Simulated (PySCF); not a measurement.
# Geometry relaxation of Si$_{2}$H$_{3}$OF$_{3}$

The run: geometry relaxation of Si$_{2}$H$_{3}$OF$_{3}$, SMILES F[Si](F)(F)O[SiH3]. Method and program: PBE0-D3(BJ)/def2-SVP geometry optimisation, gas phase (PySCF 2.14.0).

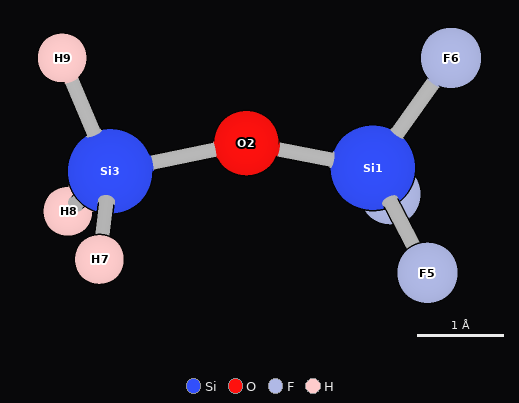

Figure 1. The input geometry (ball-and-stick view, seen at a tilt; atoms are numbered from 1 in the order of the input). Bond lengths as drawn: F–Si 1.55 to 1.61 Å, H–Si 1.44 to 1.49 Å and O–Si 1.54 to 1.63 Å.

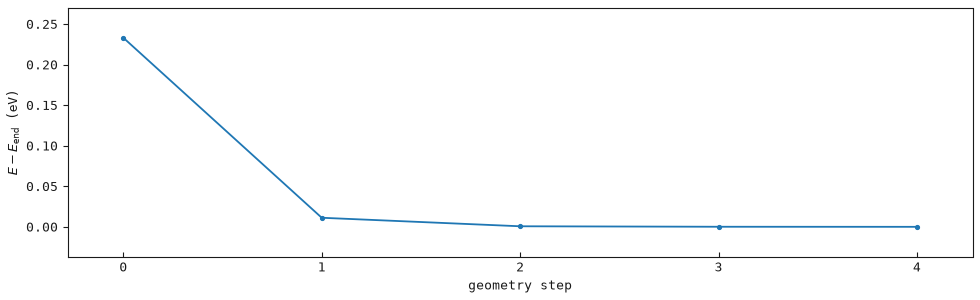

Figure 2. Progress of the relaxation, step by step (steps are counted from 0).

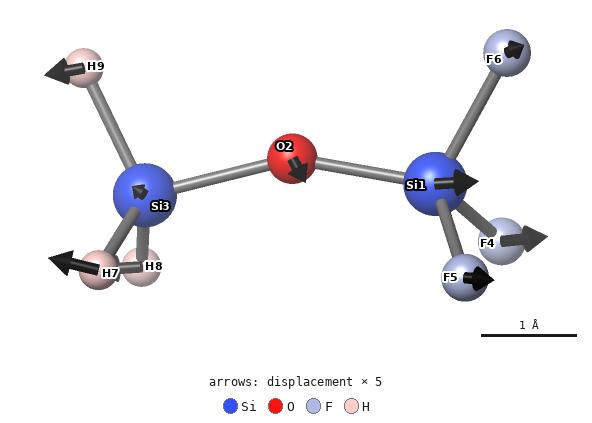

Figure 3. The starting structure with the displacements as black arrows, magnified 5 times (ball-and-stick view, seen at a tilt). The two geometries are laid on each other by the best rigid fit. The energy falls by 0.233 eV in 4 geometry steps. Largest force component: 2.7 eV/Å at the start, 0.012 eV/Å at the end. The atom that moves furthest after the best rigid fit is H7 (0.11 Å). Largest moves by element: H 0.11 Å, F 0.10 Å, Si 0.10 Å, O 0.06 Å. Among the contacts that change: Si1–O2 1.544 → 1.600 Å, Si3–H8 1.442 → 1.490 Å, Si1–F4 1.550 → 1.595 Å, O2–Si3 1.629 → 1.668 Å. Among the angles that change: O2–Si3–H9 102.3° → 107.8°, Si1–O2–Si3 156.2° → 161.5°, H7–Si3–H9 113.1° → 110.4°. (Atoms are counted from 1 in the order of the input.)

These pictures come from the run below.

### Input
```
{"job": {"xc": "PBE0", "basis": "def2-SVP", "d3": "d3bj", "grid": 2, "kind": "geom", "shake": 0.01}, "charge": 0, "multiplicity": 1}
Si    -1.189407     0.596874    -0.641532
O      0.021832     0.232016     0.244090
Si     1.303485    -0.649899     0.727780
F     -2.298406    -0.485484    -0.634281
F     -0.822366     0.841035    -2.168964
F     -1.858423     1.964074    -0.119472
H      2.334465    -0.520935    -0.318222
H      0.870456    -2.015232     0.895565
H      1.682612     0.014403     2.006486
```

The first line tells a small driver script what to run in PySCF; the rest is the geometry in Å.

Run as:
```bash
OMP_NUM_THREADS=1 python <driver script> task.json out
```

### What the program printed
```
step   0  E = -954.71933590  max force = 0.052006
step   1  E = -954.72749257  max force = 0.010178
step   2  E = -954.72787858  max force = 0.001669
step   3  E = -954.72790019  max force = 0.000356
step   4  E = -954.72790368  max force = 0.000227
optimisation converged
```

### Trajectory as extended XYZ (Å, eV, eV/Å), 5 frames, from step=0 to step=4
```
9
Properties=species:S:1:pos:R:3:forces:R:3 step=0 energy=-25979.23639
Si   -1.1894    0.5969   -0.6415   -1.3204   2.6743  -1.1764
O     0.0218    0.2320    0.2441    0.7397   0.0201   0.7112
Si    1.3035   -0.6499    0.7278    1.0011   0.5198   0.6181
F    -2.2984   -0.4855   -0.6343   -1.4170  -1.5566   0.1132
F    -0.8224    0.8410   -2.1690    0.2915   0.0169  -0.2847
F    -1.8584    1.9641   -0.1195    0.2121  -0.3411  -0.0849
H     2.3345   -0.5209   -0.3182    0.3369  -0.0964  -0.0912
H     0.8705   -2.0152    0.8956   -0.1310  -0.9526   0.1747
H     1.6826    0.0144    2.0065    0.2872  -0.2843   0.0199
9
Properties=species:S:1:pos:R:3:forces:R:3 step=1 energy=-25979.45834
Si   -1.2396    0.6507   -0.6708    0.1025  -0.1895  -0.2427
O     0.0271    0.2122    0.1908    0.5234  -0.1212   0.4238
Si    1.3622   -0.6451    0.7359   -0.1725   0.0708  -0.1648
F    -2.3547   -0.4880   -0.6310   -0.1042   0.0346  -0.0684
F    -0.8066    0.8900   -2.1892   -0.1515   0.0223   0.0098
F    -1.8763    1.9955   -0.1167   -0.0772   0.1468   0.0467
H     2.4448   -0.5513   -0.2850   -0.0366   0.0104   0.0150
H     0.9620   -2.0640    0.9305   -0.0092  -0.0471  -0.0007
H     1.8318   -0.0744    2.0269   -0.0745   0.0729  -0.0187
9
Properties=species:S:1:pos:R:3:forces:R:3 step=2 energy=-25979.46885
Si   -1.2305    0.6447   -0.6718    0.0032  -0.0306  -0.0856
O     0.0395    0.2014    0.1923    0.0858  -0.0141   0.0779
Si    1.3667   -0.6550    0.7346   -0.0529   0.0258  -0.0183
F    -2.3707   -0.4700   -0.6354   -0.0060  -0.0138  -0.0199
F    -0.8317    0.8944   -2.1969   -0.0307  -0.0164   0.0220
F    -1.8544    1.9962   -0.1090   -0.0007   0.0571   0.0362
H     2.4527   -0.5496   -0.2785    0.0006  -0.0135  -0.0044
H     0.9742   -2.0782    0.9321    0.0087  -0.0039  -0.0107
H     1.8050   -0.0584    2.0241   -0.0080   0.0095   0.0029
9
Properties=species:S:1:pos:R:3:forces:R:3 step=3 energy=-25979.46944
Si   -1.2295    0.6451   -0.6717   -0.0133   0.0043  -0.0183
O     0.0412    0.2009    0.1930    0.0081   0.0090   0.0128
Si    1.3663   -0.6562    0.7339   -0.0113   0.0083   0.0042
F    -2.3730   -0.4667   -0.6346    0.0041  -0.0033  -0.0036
F    -0.8385    0.8916   -2.1986   -0.0058  -0.0072   0.0065
F    -1.8453    2.0004   -0.1051    0.0116   0.0007   0.0059
H     2.4540   -0.5506   -0.2775    0.0018  -0.0072  -0.0020
H     0.9765   -2.0807    0.9270    0.0040  -0.0021  -0.0047
H     1.7991   -0.0582    2.0250    0.0008  -0.0026  -0.0008
9
Properties=species:S:1:pos:R:3:forces:R:3 step=4 energy=-25979.46953
Si   -1.2294    0.6460   -0.6714   -0.0095   0.0031   0.0023
O     0.0414    0.2022    0.1939   -0.0023   0.0117   0.0003
Si    1.3656   -0.6563    0.7336    0.0007  -0.0039   0.0012
F    -2.3742   -0.4644   -0.6317    0.0031   0.0020   0.0017
F    -0.8412    0.8881   -2.1995    0.0012  -0.0018  -0.0012
F    -1.8401    2.0039   -0.1050    0.0057  -0.0073  -0.0027
H     2.4543   -0.5504   -0.2768    0.0005  -0.0012  -0.0004
H     0.9767   -2.0818    0.9218   -0.0001  -0.0008  -0.0008
H     1.7976   -0.0617    2.0265    0.0006  -0.0018  -0.0004
```

### Key numbers

- outcome: converged
- total energy: −954.727904 hartree
- dipole moment: 2.37 D
- point group: C1
- hardware: 1 CPU thread, shared host
- wall time: 22 s
- peak memory: 0.55 GiB

Hardware used: one thread of Arm Neoverse V2. The machine was shared with other jobs.
